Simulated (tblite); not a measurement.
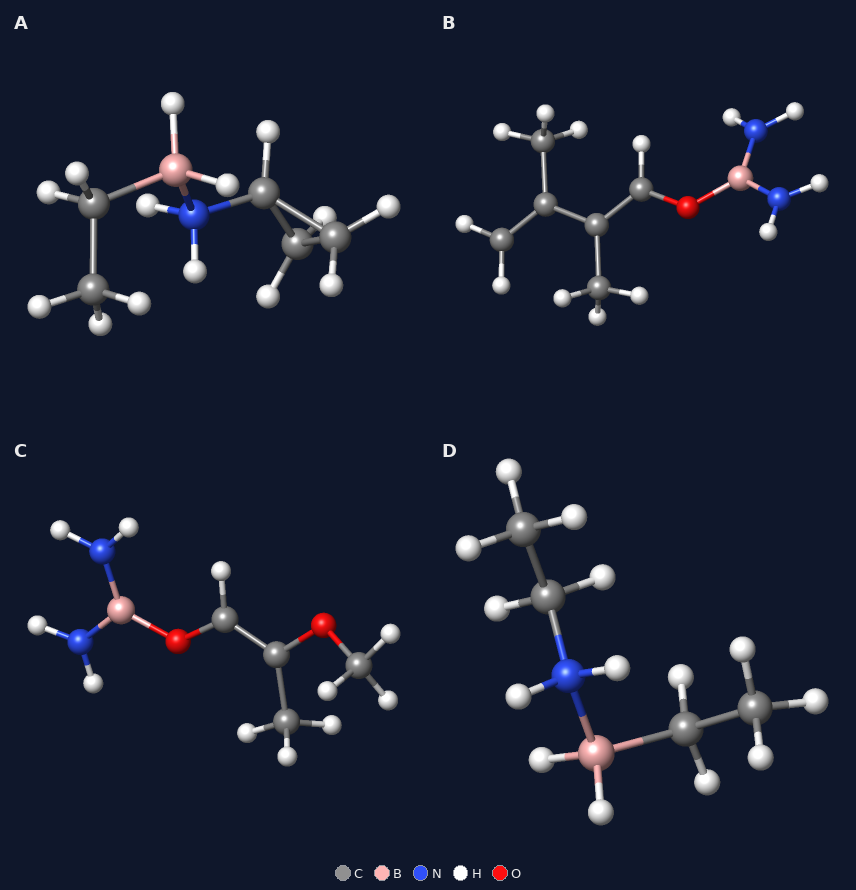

(Drawn from a calculation with tblite.)

```xyz
20
charge 0, multiplicity 1
C    -3.3056    0.9833   -0.4675
O    -2.1226    1.0381    0.2941
C    -1.1641    0.0759    0.0224
C    -1.5852   -1.3058   -0.3784
C     0.1113    0.4291    0.1947
O     1.1278   -0.4567    0.0511
B     2.4695   -0.1398    0.0997
N     3.3429   -1.2389   -0.0456
N     2.9810    1.1665    0.2653
H    -3.8921    1.8499   -0.1659
H    -3.0972    1.0475   -1.5411
H    -3.8836    0.0756   -0.2669
H    -2.0728   -1.3128   -1.3532
H    -0.6956   -1.9257   -0.4258
H    -2.2740   -1.7228    0.3563
H     0.3470    1.4413    0.4984
H     2.9943   -2.1719   -0.1537
H     4.3417   -1.1719   -0.0309
H     2.4093    1.9853    0.3495
H     3.9629    1.3645    0.2846
```

> Which panel shows the molecule in this file?

C. The file holds C4H11BN2O2, `CO/C(C)=C/OB(N)N`.

Time and hardware: 4 timed runs behind this (inputs of 20 to 23 atoms) needed 0.96 to 1.8 s of wall time each, on one thread of Arm Neoverse N1. The hosts were shared, so the times are rough.
